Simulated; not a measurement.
## Run report: TaSi, single-point calculation

The run: single-point calculation of TaSi (R-3m, 2 atoms in the cell). Method and program: DFT, PBE, plane waves, PAW, no spin polarisation.

The structure was built on a prototype by a generator; it need not be a known phase.

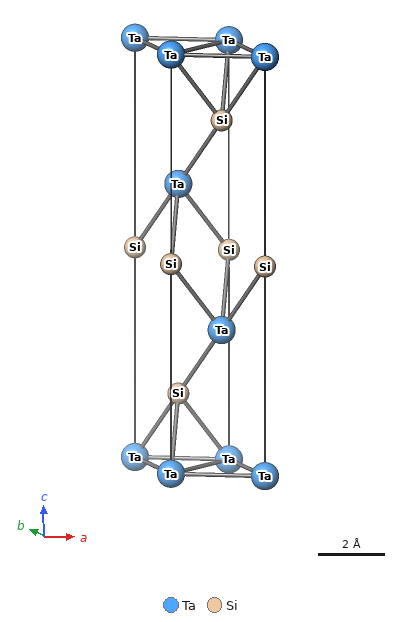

The input geometry (ball-and-stick view of the cell 3 times as large as that of the calculation, set on its symmetry axes, seen slightly off an axis).

## Summary

| quantity | value |
| --- | --- |
| outcome | converged |
| space group (tolerance 0.01 Å) | R-3m (166) |
| electrons treated | 17 |
| free energy | −10568.1731 eV |
| Fermi energy | 15.718 eV |
| gap on the k-point mesh | none (metallic) |
| pressure | 0.00 GPa |
| largest force (length of the vector) | under 0.001 eV/Å |
| hardware | 1 thread of Intel Xeon (Granite Rapids), 192 GiB of memory available, shared host |
| wall time | 19 s |
| peak memory | 1.1 GiB |

Settings chosen away from the usual ones: scf.n_extra_bands set to 16. Spin–orbit coupling is left out, which matters for Ta.

## Input
```yaml
crystal:
  lattice:
    - [1.4538029211, 0.8393535079, 4.366977611]
    - [-1.4538029211, 0.8393535079, 4.366977611]
    - [0.0, -1.6787070157, 4.366977611]
  atoms:
    - { symbol: Ta, position: [0.0, 0.0, 0.0] }
    - { symbol: Si, position: [0.5, 0.5, 0.5] }
basis:
  ecutwfc: 420
kpoints:
  mp_grid: { grid: [24, 24, 24] }
hamiltonian:
  xc: pbe
scf:
  occupations: { method: gaussian, width: 0.1 }
  n_extra_bands: 16
output:
  forces: true
  eigenvalues: true
  stress: true
```

Command:
```bash
dft run input.yaml --threads 1 --pin off --max-ram 2560MiB --backend cpu --events-out ev --progress --plain --runs-dir out
```

## Output
```
basis.fft_grid_basis auto: the FFT boxes are laid along the combinations [[1, 0, -1], [0, 1, -1], [0, 0, 1]] of the cell's own vectors, 2.908, 2.908 and 4.679 Å long. The dense box has 20×20×32 points. Along the cell's own vectors, as sized, it would have 32×32×32, 2.56 times as many. Of the 12 symmetry operations that the crystal satisfies within crystal.symmetry.tolerance (time reversal apart; of a slab, those that keep its plane) the dense box along the cell's own vectors carries 12, and the one as laid loses 8 of those. basis.fft_grid_basis: typed keeps the cell's own vectors: state it where this run's energies or levels are differenced outside the engine with another run's, or held beside a run that keeps those vectors.
scf.n_extra_bands = 16 over 9 filled bands (N_el = 17.0): the run solves 25 bands
Engine: dft, x86_64-unknown-linux-gnu
Pseudopotentials: kind: paw
Pseudopotential: Ta, paw, valence charge 13, recommended cutoff 420 eV (normal), Ta.paw
Pseudopotential: Si, paw, valence charge 4, recommended cutoff 420 eV (normal), Si.paw
Functional definition: PBE
  parameter kappa = 0.804
  parameter beta = 0.06672455060314922
  exchange = pbe_x(kappa = kappa, mu = beta*pi^2/3)
  correlation = pbe_c(beta = beta)
Crystal: 2 atoms, lattice volume = 31.973 Å³
Basis set: ecut = 420 eV, 639 PW (Γ), FFT grids on a1−a3, a2−a3, a3, exchange–correlation on 40×40×64 points (8 copies of the dense FFT grid, shifted against one another)
Bands: 25, of which v1, the nominal top of the filled ones, is band 9 counted from 1 (8 counted from 0)
Symmetry: 12 space group operations
Space group: R-3m (ITA 166), of the structure as read, at distance tolerance 3.2e-5 Å
k-points: 1313 of 13824
Non-local potential: Ta, projectors of the file, l = 0: 3, l = 1: 2, l = 2: 2, l = 3: 1
Non-local potential: Si, projectors of the file, l = 0: 2, l = 1: 2, l = 2: 2
PAW form: soft (Blöchl's): semilocal exchange-correlation on the pseudo side does not see the compensation charge
PAW one-centre angular grid: Ta, 590 points (default); XC on 64 Gauss nodes
PAW one-centre angular grid: Si, 110 points (default); XC on 64 Gauss nodes
Initial density: superposition of atomic densities (neutral atoms: chi_scale 0, normalization atom), corrected by the library's trained network
Initial wavefunctions: pseudopotential atomic-orbital guess
Functional: x = pbe(κ = 0.804, μ = 0.2195149727645171), c = pbe(β = 0.06672455060314922)
SCF iter   1: F=—  HF=-10568.173510 eV  |F-HF|=—  |Δ(HF+E_count)|=         —  Δρ=3.38e-3  dr2=3.80e-3  ethr=1.77e-3  ⟨swp⟩=5.1  Hψ=158940  notcnv=0  defer=6111
preconditioner: auto → none  [metal: Δε(μ)=0.001 eV  Ē_g=17.420 eV  σ=0.100 eV  W_gap=0.01  n_scr=2 (ndim 8)  ℏωp=19.7 eV  f_vac=0.000  D(μ)=1.20/eV (n_scr^D=8)  sad-step TF]
SCF iter   2: F=—  HF=-10568.173342 eV  |F-HF|=—  |Δ(HF+E_count)|=   1.68e-4  Δρ=2.20e-3  dr2=1.98e-3  ethr=2.23e-5  ⟨swp⟩=1.2  Hψ=43684  notcnv=0  defer=7502
SCF iter   3: F=—  HF=-10568.173144 eV  |F-HF|=—  |Δ(HF+E_count)|=   1.98e-4  Δρ=5.26e-4  dr2=1.16e-4  ethr=1.16e-5  ⟨swp⟩=2.1  Hψ=24987  notcnv=0  defer=7502
SCF iter   4: F=—  HF=-10568.173110 eV  |F-HF|=—  |Δ(HF+E_count)|=   3.39e-5  Δρ=2.26e-4  dr2=1.11e-5  ethr=6.81e-7  ⟨swp⟩=1.2  Hψ=21573  notcnv=0  defer=7502
SCF iter   5: F=—  HF=-10568.173088 eV  |F-HF|=—  |Δ(HF+E_count)|=   2.19e-5  Δρ=4.80e-5  dr2=1.32e-6  ethr=6.50e-8  ⟨swp⟩=2.4  Hψ=26255  notcnv=0  defer=7502
SCF iter   6: F=-10568.173088 eV  HF=-10568.173088 eV  |F-HF|=3.02e-8  |Δ(HF+E_count)|=   2.60e-7  Δρ=1.15e-5  dr2=4.92e-8  ethr=5.88e-10  ⟨swp⟩=8.3  Hψ=179273  notcnv=0
SCF 1 converged in 6 iterations: F = -10568.173088 eV  dr2 = 4.92e-8
  greatest PAW one-centre occupation: 0.999 electrons in one spin orbital (limit 2), on the Ta atom at site 0 (counted from 0), in its partial waves of l = 0
```

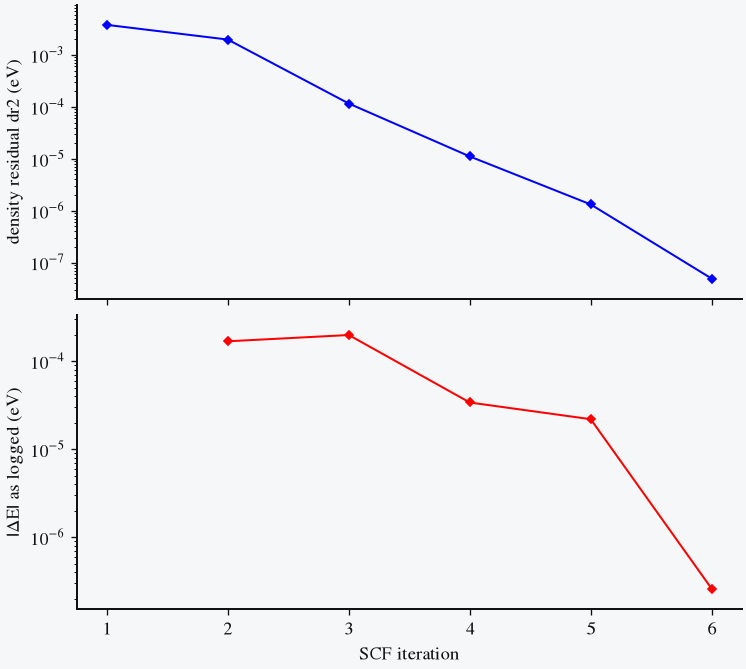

Convergence of the self-consistent field: density residual dr2 and size of the energy change against the SCF iteration. The residual falls at every step.

```
SCF converged after 6 iterations
Free energy (F): -10568.173088 eV
Harris-Foulkes:  -10568.173088 eV  (|F-HF|=3.02e-8)
Internal energy: -10568.167071 eV  (E = F + TS)
E sigma→0 (E₀):  -10568.170080 eV
Entropy (-TS):   -0.006017 eV (-3.008 meV/atom)
Fermi energy:    15.717894 eV
--- Per-component energies (eV) ---
  E_band       = -110.896798
  E_kinetic    = 408.727503
  E_local      = -796.456924  (includes V_loc(G=0)·N_el)
  E_nonlocal   = 39.967086
  E_hartree    = 302.511454
  E_xc         = -274.891381
  E_vxc        = -252.507419  (∫ρ·V_xc dr)
  E_paw        = -8909.403929  (= ΣΔE_a)
  E_vpaw       = -115.652420  (= ΣTr[D̂ρ^β])
  E_aug_tail   = 0.000142  (compensation charges beyond the density's cutoff)
  E_ewald      = -1338.621023
  E_smearing   = -0.006017  (= −TS)
  E_closure    = 0.000000  (closes the sum)
  Σ components = -10568.173088   (vs F -10568.173088, Δ=0.00e0)
--- Forces (eV/Å), atoms counted from 1 ---
  atom   1  Ta     0.00000000    -0.00000000    -0.00000000
  atom   2  Si     0.00000000     0.00000000    -0.00000000
  max |Σ_I F_I| component: 5.92e-31 eV/Å
--- Stress (GPa, compression-positive) ---
       -0.001908       0.000000      -0.000000
        0.000000      -0.001908       0.000000
       -0.000000       0.000000       0.009330
  P = ⅓ Tr σ = 0.0018 GPa (0.018 kbar)
--- Band table (eV; the first three rows and the last of 1313) ---
  k-point 0: bands = ["-51.9832", "-18.6750", "-18.0157", "-18.0157", "3.4736", "10.9463", "12.6251", "16.1305", "16.1305", "18.7220", "18.7220", "21.0074", "23.0801", "23.0801", "27.3342", "28.1635", "28.3840", "28.3840", "30.4238", "33.9251", "33.9251", "35.2067", "35.2067", "35.5552", "39.0584"]
  k-point 1: bands = ["-51.9818", "-18.6723", "-18.0341", "-18.0198", "3.5207", "11.0048", "12.6082", "16.0538", "16.1931", "18.6503", "18.6861", "21.0125", "22.8360", "23.1077", "27.3580", "28.1016", "28.4881", "28.5157", "30.7527", "33.4531", "33.5479", "35.2086", "35.5622", "35.8195", "39.3547"]
  k-point 2: bands = ["-51.9776", "-18.6642", "-18.0878", "-18.0319", "3.6610", "11.1691", "12.5675", "15.8377", "16.3795", "18.4520", "18.5593", "21.0294", "22.2769", "23.1762", "26.9870", "28.1439", "28.7987", "29.2408", "31.3241", "32.7166", "32.8475", "35.0708", "36.2109", "36.4412", "39.6898"]
  k-point 1312: bands = ["-51.9830", "-18.6927", "-18.0160", "-18.0160", "4.9016", "7.7096", "13.7740", "16.0130", "16.0130", "18.8909", "18.8909", "22.2061", "24.8540", "24.8540", "26.2751", "26.2751", "27.2597", "27.6097", "29.9211", "29.9211", "31.8983", "34.8317", "37.5836", "39.8047", "42.4353"]
```
